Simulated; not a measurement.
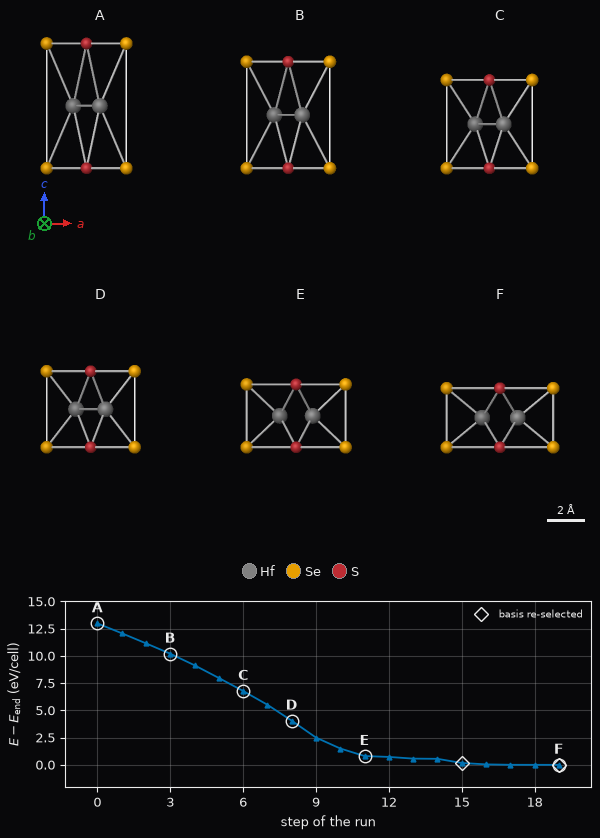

Frames of a relaxation of a crystal of Hf$_{2}$SeS$_{3}$ (a generated structure, set up in P6/mmm) (coarse preliminary run), marked on the history of the run. A ball-and-stick model of the cell of the calculation, seen along the b axis.

All numbers below come from DFT PBE, scalar-relativistic, plane waves, PAW.

The input:
```yaml
crystal:
  lattice:
    - [5.08667239, 0.0, 0.0]
    - [-2.5433362, 4.40518751, 0.0]
    - [0.0, 0.0, 6.90219884]
  atoms:
    - { symbol: Hf, position: [0.33333333, 0.66666667, 0.5] }
    - { symbol: Hf, position: [0.66666667, 0.33333333, 0.5] }
    - { symbol: Se, position: [0.0, 0.0, 0.0] }
    - { symbol: S, position: [0.5, 0.0, 0.0] }
    - { symbol: S, position: [0.0, 0.5, 0.0] }
    - { symbol: S, position: [0.5, 0.5, 0.0] }
basis:
  ecutwfc: 420
kpoints:
  mp_grid: { grid: [6, 6, 4] }
hamiltonian:
  xc: pbe
scf:
  occupations: { method: gaussian, width: 0.1 }
  lower_state_search: "off"
output:
  forces: true
  stress: true
  eigenvalues: true
relax:
  adjacent_minimum: "off"
  f_tol: 0.04
  max_steps: 70
  cell: { stress_tol: 0.4 }
```

Launched with:
```bash
dft run input.yaml --threads 1 --pin off --max-ram 2560MiB --backend cpu --events-out ev --progress --plain --runs-dir out
```

### Describe the path.

After 17 accepted moves (19 points after the start) the energy has fallen by 12.990 eV per cell of the calculation. All forces vanish by symmetry, so only the cell relaxes. The pressure goes from 1.43 to −0.02 GPa. The SCF was repeated twice at an unchanged geometry on a basis and grid sized afresh for the cell, which shifted the energy by 0.383 eV per cell of the calculation at most. The atoms keep their places relative to the cell (all moves are under 0.005 Å). The volume changes by −15.3 %, with a = b 5.087 → 6.803 Å (+33.7 %), c 6.902 → 3.267 Å (−52.7 %). Among the contacts that change: Hf1–Hf1 6.902 → 3.267 Å, Se3–Se3 6.902 → 3.267 Å, Hf1–S4 3.751 → 2.555 Å, Hf1–Hf2 2.937 → 3.928 Å. Near contacts open: Hf1–Hf2 (2.94 → 3.93 Å). The space group stays P6/mmm (No. 191). Energy changes below include the shifts from bases selected anew. From step 0 to 3: volume −6.8 %, energy −2.786 eV per cell of the calculation. From step 3 to 6: volume −12.5 %, energy −3.421 eV per cell of the calculation. From step 6 to 8: volume −8.9 %, energy −2.731 eV per cell of the calculation. From step 8 to 11: volume +4.5 %, energy −3.247 eV per cell of the calculation. From step 11 to 19: volume +9.0 %, energy −0.805 eV per cell of the calculation.

```csv
step,"E − E(0), meV/atom","pressure, GPa","volume, Å³/atom",note
0,0.00,1.43,25.777,
1,-150.14,-0.43,25.418,
2,-305.33,-2.10,24.835,
3,-464.35,-2.99,24.013,
4,-641.05,-3.24,23.084,
5,-835.74,-3.21,22.084,
6,-1034.50,-2.34,21.022,
7,-1245.48,0.28,19.958,
8,-1489.64,4.19,19.158,
9,-1747.74,7.18,18.930,
10,-1915.04,5.88,19.390,
11,-2030.87,3.32,20.021,
12,-2044.01,6.01,19.900,
13,-2069.85,-2.44,21.089,
14,-2072.99,-0.03,20.684,
15,-2136.76,3.56,20.684,"same geometry, new basis"
16,-2157.85,1.27,21.318,
17,-2164.40,-0.57,21.993,
18,-2164.85,-0.03,21.826,
19,-2165.03,-0.02,21.826,"same geometry, new basis"
```

Cost: the PBE cell relaxation behind this (6 atoms in its input) needed 3.5 min of wall time on one thread of AMD EPYC 7R43 (Zen 3), with a peak memory of 0.56 GiB. The host was shared, and the program was a development build.
